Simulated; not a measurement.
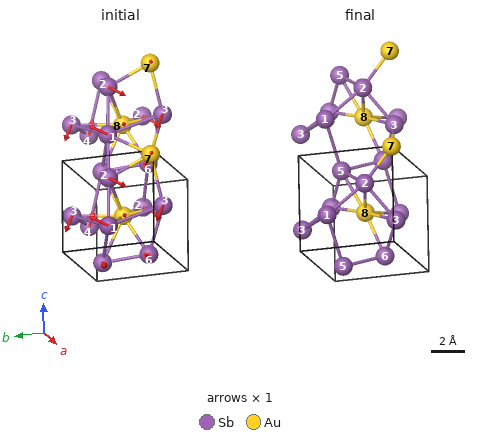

The structure of crystalline Sb₃Au (built on the A15_223 type) (coarse preliminary run) before (left) and after (right) a relaxation, at one scale. The red arrows give the displacements (the part carried along by the change of the cell is left out), at their true length.

The picture is a ball-and-stick view of the cell of the calculation, repeated 1 × 1 × 2 with one cell outlined, seen from a free direction.

Case: A15 type (Pm-3n, No. 223); cell x1, atoms moved at random (sigma 0.15 Å) and cell strained at random (1.5 %), then relaxed without symmetry.

All numbers below come from DFT PBE, scalar-relativistic, plane waves, PAW. Set-up: plane-wave cutoff 420 eV; k-point mesh 4 × 4 × 4; occupations gaussian; smearing width 0.1 eV; no spin polarisation; cell and atoms relaxed; force threshold 0.015 eV/Å; at most 120 steps.

> What changed between the two?

The run was cut off at its time limit before the relaxation converged, so the last structure is only a point on the way. Over 19 geometry steps the energy falls by 327 meV per atom. Largest force component: 2 eV/Å at the start, 0.017 eV/Å at the end. Pressure: 1.67 GPa at the start and −0.08 GPa at the end. The largest move relative to the cell is that of Sb1, 1.35 Å along [−1 2 1]. By element the largest moves are Sb 1.35 Å, Au 0.30 Å. The volume changes by +13.6 %, with a 5.955 → 6.236 Å (+4.7 %), b 5.961 → 6.149 Å (+3.1 %), c 5.872 → 6.177 Å (+5.2 %), α 89.9° → 88.2°, β 91.2° → 90.4°, γ 90.5° → 89.4°. Among the contacts that change: Sb1–Sb2 2.839 → 4.721 Å, Sb5–Sb6 3.069 → 4.849 Å, Sb3–Sb4 3.354 → 4.794 Å, Sb1–Au7 3.250 → 4.673 Å. Among the angles between lasting bonds that change: Sb6–Sb3–Au7 59.7° → 103.5°, Sb2–Sb5–Au7 61.6° → 103.3°, Au7–Sb3–Au8 97.2° → 134.5°. The space group stays P1 (No. 1).

The PBE cell relaxation behind this (8 atoms in its input) was stopped at its time limit after 15 min of wall time on one thread of Intel Xeon 6975P-C (Granite Rapids), with a peak memory of 0.83 GiB. Launch command: `dft run input.yaml --threads 1 --pin off --max-ram 2560MiB --backend cpu --events-out ev --progress --plain --runs-dir out`. The host was shared with other jobs. The program was a development build.
